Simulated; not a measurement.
## Molecular dynamics of HfH₂ClO₂F (part 1 of 4)

HfH₂ClO₂F, computed with RHF/def2-SVP.

It belongs to a series of runs on one base structure; here: dynamics from the start.

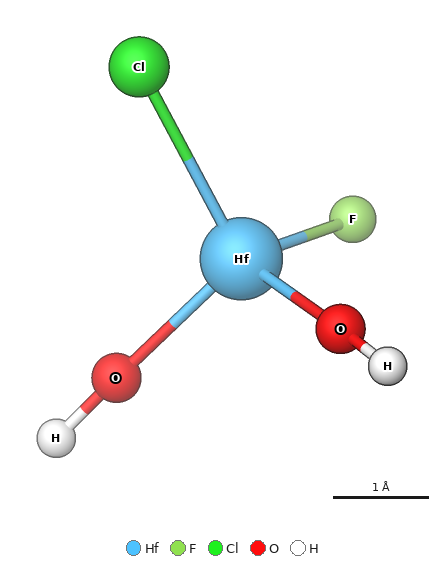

*The starting structure (ball-and-stick view, seen at a tilt). Sticks mark near contacts.*

Bond lengths as drawn: Cl–Hf 2.40 Å, F–Hf 1.92 Å, Hf–O 1.92 Å and H–O 0.94 Å.

Input
```yaml
crystal:
  periodic: [false, false, false]
  atoms:
    - { symbol: Hf, position_ang: [-0.077321, -0.037619, 0.087446] }
    - { symbol: F, position_ang: [0.081977, 0.253444, 1.98001] }
    - { symbol: Cl, position_ang: [2.116353, -0.015995, -0.893054] }
    - { symbol: O, position_ang: [-1.13968, 1.372096, -0.658095] }
    - { symbol: H, position_ang: [-1.684877, 2.03985, -1.030986] }
    - { symbol: O, position_ang: [-0.902093, -1.74327, -0.198917] }
    - { symbol: H, position_ang: [-1.33036, -2.564905, -0.352805] }
basis:
  gaussian: { orbitals: def2-SVP }
hamiltonian:
  xc: hf
md:
  timestep: 1.0
  n_steps: 150
  ensemble: nve
  temperature: 3000.0
  initial_velocities: maxwell_boltzmann
  seed: 519404
  masses: [{ species: H, mass: 2.014 }]
```

Run as:
```bash
dft run input.yaml --threads 1 --pin off --max-ram 2048MiB --backend cpu --events-out ev --progress --plain --runs-dir out
```

Log
```
Engine: dft, x86_64-unknown-linux-gnu
Functional definition: HF
  exchange = exact_x
  correlation = 0
1037 factors; integrals over basis functions are off by at most 4.0e-4 eV
mean field evaluation 1: about -20600.0966 eV, gradient 5.9e1 eV
mean field evaluation 2: about -20600.1831 eV, gradient 5.9e1 eV
mean field evaluation 4: about -20606.4110 eV, gradient 2.2e0 eV
mean field evaluation 8: about -20606.4592 eV, gradient 1.2e-1 eV
mean field -20606.45928817 eV, -757.2734112806 hartree, gradient 2.5e-5 eV, S^2 0.000000; 0 other end points of the search recorded, 0 dependent functions left out
the calculation of the forces begins
reference -20606.45928817 eV, -757.2734112806 hartree; 28, 28 occupied and 74, 74 virtual orbitals, 1037 factors
md step     0: t =     0.00 fs  T =  3000.0 K  F+E_penalty+E_count = -20606.45928817 eV  E_kin = 1.938900 eV  conserved = -20604.52038819 eV  (39 SCF iters)
these checks for a lower state are left out or cut short: starts, cluster_reference, orbital_swaps, neighbouring_geometries, increment
1037 factors; integrals over basis functions are off by at most 4.0e-4 eV
mean field evaluation 16: about -20606.0755 eV, gradient 2.7e-1 eV
mean field -20606.26298813 eV, -757.2661973872 hartree, gradient 1.2e-5 eV, S^2 0.000000; 0 other end points of the search recorded, 0 dependent functions left out
the calculation of the forces begins
reference -20606.26298813 eV, -757.2661973872 hartree; 28, 28 occupied and 74, 74 virtual orbitals, 1037 factors
md step     1: t =     1.00 fs  T =  2729.8 K  F+E_penalty+E_count = -20606.26298813 eV  E_kin = 1.764274 eV  conserved = -20604.49871434 eV  (38 SCF iters)
[... from here on the SCF iterations and repeated set-up lines of each step are left out, up to the last step ...]
md step     2: t =     2.00 fs  T =  2244.2 K  F+E_penalty+E_count = -20605.92585499 eV  E_kin = 1.450422 eV  conserved = -20604.47543336 eV  (38 SCF iters)
md step     3: t =     3.00 fs  T =  2018.0 K  F+E_penalty+E_count = -20605.77965279 eV  E_kin = 1.304250 eV  conserved = -20604.47540243 eV  (39 SCF iters)
md step     4: t =     4.00 fs  T =  2106.9 K  F+E_penalty+E_count = -20605.84696298 eV  E_kin = 1.361719 eV  conserved = -20604.48524419 eV  (38 SCF iters)
md step     5: t =     5.00 fs  T =  2319.9 K  F+E_penalty+E_count = -20605.98995573 eV  E_kin = 1.499379 eV  conserved = -20604.49057662 eV  (38 SCF iters)
md step     6: t =     6.00 fs  T =  2489.0 K  F+E_penalty+E_count = -20606.10867479 eV  E_kin = 1.608631 eV  conserved = -20604.50004416 eV  (38 SCF iters)
md step     7: t =     7.00 fs  T =  2401.4 K  F+E_penalty+E_count = -20606.06258022 eV  E_kin = 1.552004 eV  conserved = -20604.51057583 eV  (38 SCF iters)
md step     8: t =     8.00 fs  T =  1980.0 K  F+E_penalty+E_count = -20605.76452239 eV  E_kin = 1.279686 eV  conserved = -20604.48483687 eV  (38 SCF iters)
md step     9: t =     9.00 fs  T =  1793.9 K  F+E_penalty+E_count = -20605.61779064 eV  E_kin = 1.159383 eV  conserved = -20604.45840769 eV  (38 SCF iters)
md step    10: t =    10.00 fs  T =  2191.7 K  F+E_penalty+E_count = -20605.92172836 eV  E_kin = 1.416469 eV  conserved = -20604.50525941 eV  (38 SCF iters)
md step    11: t =    11.00 fs  T =  2423.7 K  F+E_penalty+E_count = -20606.08559526 eV  E_kin = 1.566428 eV  conserved = -20604.51916715 eV  (37 SCF iters)
md step    12: t =    12.00 fs  T =  2089.1 K  F+E_penalty+E_count = -20605.84541234 eV  E_kin = 1.350192 eV  conserved = -20604.49522062 eV  (38 SCF iters)
md step    13: t =    13.00 fs  T =  1602.1 K  F+E_penalty+E_count = -20605.50972173 eV  E_kin = 1.035467 eV  conserved = -20604.47425439 eV  (38 SCF iters)
md step    14: t =    14.00 fs  T =  1396.9 K  F+E_penalty+E_count = -20605.37942095 eV  E_kin = 0.902786 eV  conserved = -20604.47663538 eV  (39 SCF iters)
md step    15: t =    15.00 fs  T =  1479.8 K  F+E_penalty+E_count = -20605.44170276 eV  E_kin = 0.956371 eV  conserved = -20604.48533141 eV  (40 SCF iters)
md step    16: t =    16.00 fs  T =  1669.2 K  F+E_penalty+E_count = -20605.56795942 eV  E_kin = 1.078776 eV  conserved = -20604.48918370 eV  (38 SCF iters)
md step    17: t =    17.00 fs  T =  1829.6 K  F+E_penalty+E_count = -20605.67941473 eV  E_kin = 1.182477 eV  conserved = -20604.49693734 eV  (38 SCF iters)
md step    18: t =    18.00 fs  T =  1778.8 K  F+E_penalty+E_count = -20605.65789557 eV  E_kin = 1.149624 eV  conserved = -20604.50827126 eV  (39 SCF iters)
md step    19: t =    19.00 fs  T =  1390.1 K  F+E_penalty+E_count = -20605.39125686 eV  E_kin = 0.898439 eV  conserved = -20604.49281767 eV  (39 SCF iters)
md step    20: t =    20.00 fs  T =  1091.2 K  F+E_penalty+E_count = -20605.16539004 eV  E_kin = 0.705233 eV  conserved = -20604.46015745 eV  (42 SCF iters)
md step    21: t =    21.00 fs  T =  1367.9 K  F+E_penalty+E_count = -20605.37909385 eV  E_kin = 0.884060 eV  conserved = -20604.49503353 eV  (38 SCF iters)
md step    22: t =    22.00 fs  T =  1662.9 K  F+E_penalty+E_count = -20605.59322752 eV  E_kin = 1.074747 eV  conserved = -20604.51848042 eV  (39 SCF iters)
md step    23: t =    23.00 fs  T =  1439.3 K  F+E_penalty+E_count = -20605.42924476 eV  E_kin = 0.930217 eV  conserved = -20604.49902825 eV  (38 SCF iters)
md step    24: t =    24.00 fs  T =   989.4 K  F+E_penalty+E_count = -20605.11670837 eV  E_kin = 0.639421 eV  conserved = -20604.47728692 eV  (39 SCF iters)
md step    25: t =    25.00 fs  T =   748.9 K  F+E_penalty+E_count = -20604.96144894 eV  E_kin = 0.484028 eV  conserved = -20604.47742085 eV  (39 SCF iters)
md step    26: t =    26.00 fs  T =   766.9 K  F+E_penalty+E_count = -20604.98007695 eV  E_kin = 0.495663 eV  conserved = -20604.48441436 eV  (39 SCF iters)
md step    27: t =    27.00 fs  T =   902.8 K  F+E_penalty+E_count = -20605.06936186 eV  E_kin = 0.583478 eV  conserved = -20604.48588405 eV  (40 SCF iters)
md step    28: t =    28.00 fs  T =  1078.6 K  F+E_penalty+E_count = -20605.18683906 eV  E_kin = 0.697130 eV  conserved = -20604.48970893 eV  (38 SCF iters)
md step    29: t =    29.00 fs  T =  1182.6 K  F+E_penalty+E_count = -20605.26563068 eV  E_kin = 0.764307 eV  conserved = -20604.50132394 eV  (38 SCF iters)
md step    30: t =    30.00 fs  T =  1021.1 K  F+E_penalty+E_count = -20605.16274500 eV  E_kin = 0.659924 eV  conserved = -20604.50282067 eV  (39 SCF iters)
md step    31: t =    31.00 fs  T =   725.9 K  F+E_penalty+E_count = -20604.93817946 eV  E_kin = 0.469168 eV  conserved = -20604.46901118 eV  (39 SCF iters)
md step    32: t =    32.00 fs  T =   888.7 K  F+E_penalty+E_count = -20605.05025969 eV  E_kin = 0.574336 eV  conserved = -20604.47592382 eV  (39 SCF iters)
md step    33: t =    33.00 fs  T =  1366.9 K  F+E_penalty+E_count = -20605.39959207 eV  E_kin = 0.883440 eV  conserved = -20604.51615184 eV  (38 SCF iters)
md step    34: t =    34.00 fs  T =  1440.5 K  F+E_penalty+E_count = -20605.43866804 eV  E_kin = 0.931015 eV  conserved = -20604.50765281 eV  (39 SCF iters)
md step    35: t =    35.00 fs  T =  1142.8 K  F+E_penalty+E_count = -20605.22187895 eV  E_kin = 0.738617 eV  conserved = -20604.48326199 eV  (38 SCF iters)
md step    36: t =    36.00 fs  T =   922.5 K  F+E_penalty+E_count = -20605.07535441 eV  E_kin = 0.596187 eV  conserved = -20604.47916735 eV  (39 SCF iters)
md step    37: t =    37.00 fs  T =   916.6 K  F+E_penalty+E_count = -20605.07709492 eV  E_kin = 0.592430 eV  conserved = -20604.48466498 eV  (40 SCF iters)
md step    38: t =    38.00 fs  T =  1038.1 K  F+E_penalty+E_count = -20605.15552054 eV  E_kin = 0.670954 eV  conserved = -20604.48456695 eV  (40 SCF iters)
md step    39: t =    39.00 fs  T =  1257.6 K  F+E_penalty+E_count = -20605.29785071 eV  E_kin = 0.812757 eV  conserved = -20604.48509363 eV  (39 SCF iters)
md step    40: t =    40.00 fs  T =  1531.6 K  F+E_penalty+E_count = -20605.48429741 eV  E_kin = 0.989878 eV  conserved = -20604.49441922 eV  (38 SCF iters)
md step    41: t =    41.00 fs  T =  1663.5 K  F+E_penalty+E_count = -20605.58149706 eV  E_kin = 1.075101 eV  conserved = -20604.50639564 eV  (38 SCF iters)
md step    42: t =    42.00 fs  T =  1513.3 K  F+E_penalty+E_count = -20605.46657589 eV  E_kin = 0.978043 eV  conserved = -20604.48853268 eV  (42 SCF iters)
md step    43: t =    43.00 fs  T =  1481.3 K  F+E_penalty+E_count = -20605.42248034 eV  E_kin = 0.957360 eV  conserved = -20604.46512080 eV  (38 SCF iters)
md step    44: t =    44.00 fs  T =  1862.8 K  F+E_penalty+E_count = -20605.70808496 eV  E_kin = 1.203927 eV  conserved = -20604.50415783 eV  (38 SCF iters)
md step    45: t =    45.00 fs  T =  2068.5 K  F+E_penalty+E_count = -20605.84984807 eV  E_kin = 1.336898 eV  conserved = -20604.51295041 eV  (38 SCF iters)
md step    46: t =    46.00 fs  T =  1844.0 K  F+E_penalty+E_count = -20605.68130822 eV  E_kin = 1.191766 eV  conserved = -20604.48954195 eV  (39 SCF iters)
md step    47: t =    47.00 fs  T =  1560.0 K  F+E_penalty+E_count = -20605.49086925 eV  E_kin = 1.008241 eV  conserved = -20604.48262810 eV  (40 SCF iters)
md step    48: t =    48.00 fs  T =  1412.5 K  F+E_penalty+E_count = -20605.39834968 eV  E_kin = 0.912915 eV  conserved = -20604.48543491 eV  (39 SCF iters)
md step    49: t =    49.00 fs  T =  1385.5 K  F+E_penalty+E_count = -20605.37868508 eV  E_kin = 0.895442 eV  conserved = -20604.48324334 eV  (39 SCF iters)
md step    50: t =    50.00 fs  T =  1506.1 K  F+E_penalty+E_count = -20605.45580767 eV  E_kin = 0.973372 eV  conserved = -20604.48243563 eV  (38 SCF iters)
md step    51: t =    51.00 fs  T =  1764.0 K  F+E_penalty+E_count = -20605.63154006 eV  E_kin = 1.140078 eV  conserved = -20604.49146210 eV  (38 SCF iters)
md step    52: t =    52.00 fs  T =  1952.1 K  F+E_penalty+E_count = -20605.76929749 eV  E_kin = 1.261622 eV  conserved = -20604.50767506 eV  (38 SCF iters)
md step    53: t =    53.00 fs  T =  1811.2 K  F+E_penalty+E_count = -20605.66959881 eV  E_kin = 1.170552 eV  conserved = -20604.49904642 eV  (38 SCF iters)
md step    54: t =    54.00 fs  T =  1609.3 K  F+E_penalty+E_count = -20605.50492261 eV  E_kin = 1.040072 eV  conserved = -20604.46485064 eV  (38 SCF iters)
md step    55: t =    55.00 fs  T =  1817.7 K  F+E_penalty+E_count = -20605.67095801 eV  E_kin = 1.174764 eV  conserved = -20604.49619433 eV  (38 SCF iters)
md step    56: t =    56.00 fs  T =  1997.4 K  F+E_penalty+E_count = -20605.80377711 eV  E_kin = 1.290926 eV  conserved = -20604.51285093 eV  (37 SCF iters)
md step    57: t =    57.00 fs  T =  1779.4 K  F+E_penalty+E_count = -20605.64182015 eV  E_kin = 1.150015 eV  conserved = -20604.49180477 eV  (38 SCF iters)
md step    58: t =    58.00 fs  T =  1456.8 K  F+E_penalty+E_count = -20605.42585678 eV  E_kin = 0.941531 eV  conserved = -20604.48432573 eV  (38 SCF iters)
md step    59: t =    59.00 fs  T =  1231.3 K  F+E_penalty+E_count = -20605.28070814 eV  E_kin = 0.795763 eV  conserved = -20604.48494539 eV  (40 SCF iters)
md step    60: t =    60.00 fs  T =  1127.2 K  F+E_penalty+E_count = -20605.21032188 eV  E_kin = 0.728522 eV  conserved = -20604.48180011 eV  (38 SCF iters)
md step    61: t =    61.00 fs  T =  1197.3 K  F+E_penalty+E_count = -20605.25442285 eV  E_kin = 0.773793 eV  conserved = -20604.48062980 eV  (38 SCF iters)
md step    62: t =    62.00 fs  T =  1445.5 K  F+E_penalty+E_count = -20605.42235546 eV  E_kin = 0.934198 eV  conserved = -20604.48815747 eV  (38 SCF iters)
md step    63: t =    63.00 fs  T =  1690.4 K  F+E_penalty+E_count = -20605.59659151 eV  E_kin = 1.092490 eV  conserved = -20604.50410111 eV  (38 SCF iters)
md step    64: t =    64.00 fs  T =  1636.2 K  F+E_penalty+E_count = -20605.56367422 eV  E_kin = 1.057459 eV  conserved = -20604.50621518 eV  (41 SCF iters)
md step    65: t =    65.00 fs  T =  1355.6 K  F+E_penalty+E_count = -20605.34998005 eV  E_kin = 0.876126 eV  conserved = -20604.47385402 eV  (38 SCF iters)
md step    66: t =    66.00 fs  T =  1368.2 K  F+E_penalty+E_count = -20605.36691721 eV  E_kin = 0.884242 eV  conserved = -20604.48267564 eV  (38 SCF iters)
md step    67: t =    67.00 fs  T =  1563.8 K  F+E_penalty+E_count = -20605.51844215 eV  E_kin = 1.010675 eV  conserved = -20604.50776692 eV  (38 SCF iters)
md step    68: t =    68.00 fs  T =  1499.1 K  F+E_penalty+E_count = -20605.46471560 eV  E_kin = 0.968897 eV  conserved = -20604.49581815 eV  (38 SCF iters)
md step    69: t =    69.00 fs  T =  1261.3 K  F+E_penalty+E_count = -20605.30355243 eV  E_kin = 0.815208 eV  conserved = -20604.48834407 eV  (38 SCF iters)
md step    70: t =    70.00 fs  T =  1011.2 K  F+E_penalty+E_count = -20605.14060217 eV  E_kin = 0.653546 eV  conserved = -20604.48705636 eV  (40 SCF iters)
md step    71: t =    71.00 fs  T =   804.1 K  F+E_penalty+E_count = -20605.00194500 eV  E_kin = 0.519668 eV  conserved = -20604.48227742 eV  (40 SCF iters)
md step    72: t =    72.00 fs  T =   734.4 K  F+E_penalty+E_count = -20604.95312325 eV  E_kin = 0.474647 eV  conserved = -20604.47847631 eV  (40 SCF iters)
md step    73: t =    73.00 fs  T =   874.9 K  F+E_penalty+E_count = -20605.04670052 eV  E_kin = 0.565449 eV  conserved = -20604.48125161 eV  (39 SCF iters)
md step    74: t =    74.00 fs  T =  1148.5 K  F+E_penalty+E_count = -20605.23605410 eV  E_kin = 0.742267 eV  conserved = -20604.49378686 eV  (38 SCF iters)
md step    75: t =    75.00 fs  T =  1281.6 K  F+E_penalty+E_count = -20605.33814478 eV  E_kin = 0.828276 eV  conserved = -20604.50986922 eV  (39 SCF iters)
md step    76: t =    76.00 fs  T =  1040.2 K  F+E_penalty+E_count = -20605.16993335 eV  E_kin = 0.672277 eV  conserved = -20604.49765594 eV  (38 SCF iters)
md step    77: t =    77.00 fs  T =   775.4 K  F+E_penalty+E_count = -20604.96789866 eV  E_kin = 0.501131 eV  conserved = -20604.46676802 eV  (38 SCF iters)
md step    78: t =    78.00 fs  T =   976.3 K  F+E_penalty+E_count = -20605.12262760 eV  E_kin = 0.630981 eV  conserved = -20604.49164636 eV  (39 SCF iters)
md step    79: t =    79.00 fs  T =  1297.9 K  F+E_penalty+E_count = -20605.34331989 eV  E_kin = 0.838855 eV  conserved = -20604.50446520 eV  (39 SCF iters)
md step    80: t =    80.00 fs  T =  1368.1 K  F+E_penalty+E_count = -20605.38270690 eV  E_kin = 0.884217 eV  conserved = -20604.49848962 eV  (38 SCF iters)
md step    81: t =    81.00 fs  T =  1216.6 K  F+E_penalty+E_count = -20605.27884188 eV  E_kin = 0.786286 eV  conserved = -20604.49255556 eV  (39 SCF iters)
md step    82: t =    82.00 fs  T =   977.0 K  F+E_penalty+E_count = -20605.11564489 eV  E_kin = 0.631440 eV  conserved = -20604.48420459 eV  (40 SCF iters)
md step    83: t =    83.00 fs  T =   832.5 K  F+E_penalty+E_count = -20605.01542611 eV  E_kin = 0.538054 eV  conserved = -20604.47737188 eV  (40 SCF iters)
md step    84: t =    84.00 fs  T =   937.2 K  F+E_penalty+E_count = -20605.08194106 eV  E_kin = 0.605699 eV  conserved = -20604.47624216 eV  (39 SCF iters)
md step    85: t =    85.00 fs  T =  1310.1 K  F+E_penalty+E_count = -20605.33038325 eV  E_kin = 0.846689 eV  conserved = -20604.48369421 eV  (38 SCF iters)
md step    86: t =    86.00 fs  T =  1764.9 K  F+E_penalty+E_count = -20605.64158515 eV  E_kin = 1.140684 eV  conserved = -20604.50090117 eV  (43 SCF iters)
md step    87: t =    87.00 fs  T =  1942.6 K  F+E_penalty+E_count = -20605.76859368 eV  E_kin = 1.255494 eV  conserved = -20604.51309929 eV  (39 SCF iters)
md step    88: t =    88.00 fs  T =  1713.0 K  F+E_penalty+E_count = -20605.59245943 eV  E_kin = 1.107109 eV  conserved = -20604.48535072 eV  (38 SCF iters)
md step    89: t =    89.00 fs  T =  1611.3 K  F+E_penalty+E_count = -20605.50749999 eV  E_kin = 1.041408 eV  conserved = -20604.46609225 eV  (37 SCF iters)
md step    90: t =    90.00 fs  T =  1946.2 K  F+E_penalty+E_count = -20605.75524433 eV  E_kin = 1.257801 eV  conserved = -20604.49744337 eV  (37 SCF iters)
md step    91: t =    91.00 fs  T =  2218.4 K  F+E_penalty+E_count = -20605.94302686 eV  E_kin = 1.433724 eV  conserved = -20604.50930329 eV  (38 SCF iters)
md step    92: t =    92.00 fs  T =  2098.9 K  F+E_penalty+E_count = -20605.85703842 eV  E_kin = 1.356532 eV  conserved = -20604.50050680 eV  (38 SCF iters)
md step    93: t =    93.00 fs  T =  1728.2 K  F+E_penalty+E_count = -20605.60350162 eV  E_kin = 1.116945 eV  conserved = -20604.48655711 eV  (38 SCF iters)
md step    94: t =    94.00 fs  T =  1413.3 K  F+E_penalty+E_count = -20605.39002612 eV  E_kin = 0.913448 eV  conserved = -20604.47657832 eV  (40 SCF iters)
md step    95: t =    95.00 fs  T =  1393.5 K  F+E_penalty+E_count = -20605.37441134 eV  E_kin = 0.900599 eV  conserved = -20604.47381263 eV  (38 SCF iters)
```

Time and hardware: the run behind this (7 atoms in its input) needed 5.3 min on one thread of Intel Xeon at 2.6 GHz (Ice Lake), with a peak memory of 0.22 GiB. The host was shared, and the program was a development build.
